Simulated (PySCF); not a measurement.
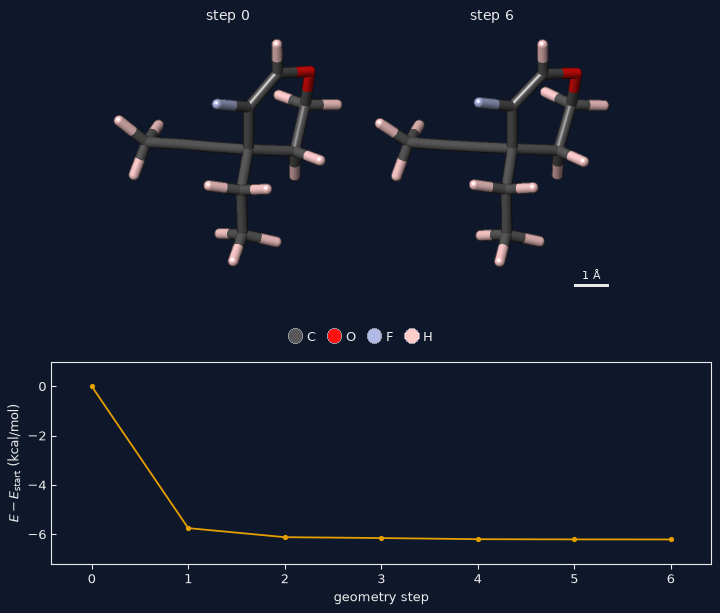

First and last geometry of a relaxation of C$_{10}$H$_{13}$FO, with the history of the run. The picture is a stick view, seen at a tilt.

The start comes from GFN2-xTB. Its atoms were then displaced at random by about 0.01 Å.

These are results of PBE0-D3(BJ)/def2-SVP geometry optimisation, gas phase in PySCF, not measurements. 

### Read the history and describe the run.

It converged. The largest move after the best rigid fit is that of the O atom, 0.14 Å. Largest moves by element: O 0.14 Å, H 0.13 Å, F 0.12 Å, C 0.09 Å. Among the contacts that change: C–C 1.417 → 1.471 Å, C–H 1.066 → 1.102 Å, C–H 1.130 → 1.101 Å, C–C 1.533 → 1.507 Å. Bond angles that change, for instance: H–C–H 112.2° → 107.8°, C–C–H 106.6° → 111.0°, H–C–H 110.5° → 107.7°. After 6 geometry steps the energy has fallen by 6.21 kcal/mol. The run took 4.9 min on 2 threads of Intel(R) Xeon(R) Processor @ 2.70GHz (shared host).
